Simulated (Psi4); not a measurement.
**M06-L/def2-TZVP run of CH3NSi (Si(CN)H3)**

Aim: the vertical singlet–triplet gap of CH3NSi (Si(CN)H3) at M06-L/def2-TZVP, from 2 runs. 

The calculation is run with Psi4 1.11.

3 further runs of the same task are left out: 1 that didn't finish, 2 set aside as unsound or not needed.

## (1) The structure to begin with

CH3NSi has 6 atoms, charge 0, and is taken as a singlet. SMILES: `[H][Si]([H])([H])C#N`. Geometry: relaxed at GFN2-xTB.

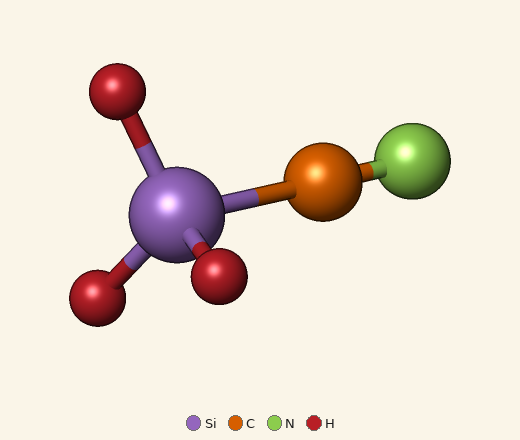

Viewed from a chosen angle; silicon purple, carbon orange, nitrogen green, hydrogen red.

## (2) The energy at M06-L/def2-TZVP

File input.dat:

```
memory 1600 MB

molecule geom {
  0 1
  Si    -0.005910     0.005310    -0.607820
  C      0.007280    -0.009780     1.257730
  N      0.023780    -0.021100     2.402800
  H      1.395010     0.016460    -1.024950
  H     -0.715770     1.218710    -1.003950
  H     -0.704390    -1.209600    -1.023800
  symmetry c1
}

set basis def2-TZVP
set puream true
set e_convergence 1e-09
set d_convergence 1e-08
set scf_type pk
set dft_radial_points 99
set dft_spherical_points 590

energy('m06-l')
```

The run is started by

```sh
$ psi4 -i input.dat -o output.dat -n 1
```

output.dat:

```text
[...]
  Running in c1 symmetry.
[...]
  Nuclear repulsion =   82.887837989854177
[...]
  Multiplicity = 1
[...]
  Nalpha       = 15
  Nbeta        = 15
[...]
    Number of basis functions: 117
[...]
   @RKS iter   1:  -383.98722409272921   -4.91763e-01   5.49655e-03 ADIIS/DIIS
[...]
   @RKS iter  12:  -384.16861003978704   -2.33058e-12   1.84980e-09 DIIS
[...]
    Orbital Energies [Eh]
    ---------------------
    Doubly Occupied:
       1A    -65.859716     2A    -14.175519     3A    -10.068228
       4A     -5.279389     5A     -3.589815     6A     -3.587148
       7A     -3.587142     8A     -0.867559     9A     -0.576784
      10A     -0.431407    11A     -0.369245    12A     -0.369170
      13A     -0.321660    14A     -0.319727    15A     -0.319687
[...]
  @RKS Final Energy:  -384.16861003978704
   => Energetics <=
    Nuclear Repulsion Energy =             82.8878379898541766
    One-Electron Energy =                -692.6811271467840925
    Two-Electron Energy =                 259.9751638568724275
    DFT Exchange-Correlation Energy =     -34.3504847397295947
    Empirical Dispersion Energy =           0.0000000000000000
    VV10 Nonlocal Energy =                  0.0000000000000000
    Total Energy =                       -384.1686100397870405
[...]
 Multipole Moments:
 ------------------------------------------------------------------------------------
     Multipole            Electronic (a.u.)      Nuclear  (a.u.)        Total (a.u.)
 ------------------------------------------------------------------------------------
 L = 1.  Multiply by 2.5417464519 to convert [e a0] to [Debye]
 Dipole X            :          0.0203676           -0.0351824           -0.0148148
 Dipole Y            :         -0.0234052            0.0359941            0.0125889
 Dipole Z            :          2.8964798           -4.3054485           -1.4089687
 Magnitude           :                                                    1.4091028
[...]
```

Run time: 28 s. Hardware: 1 thread of Intel Xeon 6975P-C (Granite Rapids), shared host; peak memory 0.71 GiB.

## (3) The triplet: energy and gradient at UM06-L/def2-TZVP

File ch3nsi.xyz:

```xyz
6
CH3NSi
Si    -0.005910     0.005310    -0.607820
C      0.007280    -0.009780     1.257730
N      0.023780    -0.021100     2.402800
H      1.395010     0.016460    -1.024950
H     -0.715770     1.218710    -1.003950
H     -0.704390    -1.209600    -1.023800
```

File ch3nsi.py:

```python
import psi4

psi4.set_memory('1600 MB')
psi4.set_num_threads(1)
psi4.core.set_output_file('run.log', False)

with open('ch3nsi.xyz') as f:
    atoms = ''.join(f.readlines()[2:])
m = psi4.geometry('0 3\n' + atoms + 'symmetry c1')

psi4.set_options({
    'basis': 'def2-TZVP',
    'reference': 'uks',
    'puream': True,
    'e_convergence': 1e-09,
    'd_convergence': 1e-08,
    'scf_type': 'pk',
    'dft_radial_points': 99,
    'dft_spherical_points': 590,
    'maxiter': 200,
})

e = psi4.gradient("M06-L")
print('gradient / Eh bohr^-1')
print(e.np.round(6))
```

The run is started by

```sh
$ python ch3nsi.py
```

run.log:

```text
[...]
  Running in c1 symmetry.
[...]
  Nuclear repulsion =   82.887837989854177
[...]
  Multiplicity = 3
[...]
  Nalpha       = 16
  Nbeta        = 14
[...]
    Number of basis functions: 117
[...]
   @UKS iter   1:  -383.39943785673177    9.60228e-02   7.70754e-03 DIIS/ADIIS
[...]
   @UKS iter  31:  -383.94271609841479   -1.85878e-11   3.51460e-09 DIIS
[...]
   @S^2 Observed:                2.010246577E+00
[...]
    Orbital Energies [Eh]
    ---------------------
    Alpha Occupied:
       1A    -65.845221     2A    -14.210494     3A    -10.104344
       4A     -5.263071     5A     -3.573491     6A     -3.571185
       7A     -3.570597     8A     -0.952063     9A     -0.576944
      10A     -0.443929    11A     -0.426141    12A     -0.382566
      13A     -0.359720    14A     -0.349092    15A     -0.340600
      16A     -0.099136
    Alpha Virtual:
      17A     -0.058487    18A      0.002102    19A      0.049168
      20A      0.050299    21A      0.057211    22A      0.115807
      23A      0.174806    24A      0.176546    25A      0.208003
[...]
  @UKS Final Energy:  -383.94271609841479
   => Energetics <=
    Nuclear Repulsion Energy =             82.8878379898541766
    One-Electron Energy =                -692.2434829087185335
    Two-Electron Energy =                 259.8073240416148337
    DFT Exchange-Correlation Energy =     -34.3943952211653325
    Empirical Dispersion Energy =           0.0000000000000000
    VV10 Nonlocal Energy =                  0.0000000000000000
    Total Energy =                       -383.9427160984147918
[...]
 Multipole Moments:
 ------------------------------------------------------------------------------------
     Multipole            Electronic (a.u.)      Nuclear  (a.u.)        Total (a.u.)
 ------------------------------------------------------------------------------------
 L = 1.  Multiply by 2.5417464519 to convert [e a0] to [Debye]
 Dipole X            :          0.0003527           -0.0351824           -0.0348297
 Dipole Y            :         -0.0284400            0.0359941            0.0075541
 Dipole Z            :          3.4279187           -4.3054485           -0.8775298
 Magnitude           :                                                    0.8782532
[...]
  -Total Gradient:
     Atom            X                  Y                   Z
    ------   -----------------  -----------------  -----------------
       1       -0.005136163698     0.000590217420    -0.043038221694
       2       -0.002021509655    -0.003426304652     0.313827825992
       3       -0.002698100699     0.002986280676    -0.290205292279
       4       -0.002453199469     0.000143090603     0.001132374589
       5        0.006319533301    -0.003684322323     0.009074716351
       6        0.005997665378     0.003409168629     0.009353101097
[...]
```

Standard output:

```text
Memory set to   1.490 GiB by Python driver.
  Threads set to 1 by Python driver.
gradient / Eh bohr^-1
[[-5.13600e-03  5.90000e-04 -4.30380e-02]
 [-2.02200e-03 -3.42600e-03  3.13828e-01]
 [-2.69800e-03  2.98600e-03 -2.90205e-01]
 [-2.45300e-03  1.43000e-04  1.13200e-03]
 [ 6.32000e-03 -3.68400e-03  9.07500e-03]
 [ 5.99800e-03  3.40900e-03  9.35300e-03]]
```

Wall time 1.8 min (1 thread of Intel Xeon 6975P-C (Granite Rapids), shared host); peak memory 0.71 GiB.

## (4) Summary of results

Level: M06-L/def2-TZVP.

| quantity | value |
| --- | --- |
| singlet: total energy | -384.16861 Eh |
| singlet: dipole moment | 3.58 D |
| singlet: HOMO energy | -8.70 eV |
| singlet: LUMO energy | -1.06 eV |
| singlet: HOMO–LUMO gap | 7.64 eV |
| triplet: total energy | -383.94272 Eh |
| triplet: dipole moment | 2.23 D |
| triplet: HOMO energy (highest over α and β) | -2.70 eV |
| triplet: ⟨S²⟩ | 2.010 |
| triplet: largest force on an atom | 16.139 eV/Å |
| vertical energy of the triplet above the singlet | 6.147 eV |

In words: At this shape the triplet lies 6.15 eV (593 kJ/mol) above the singlet.
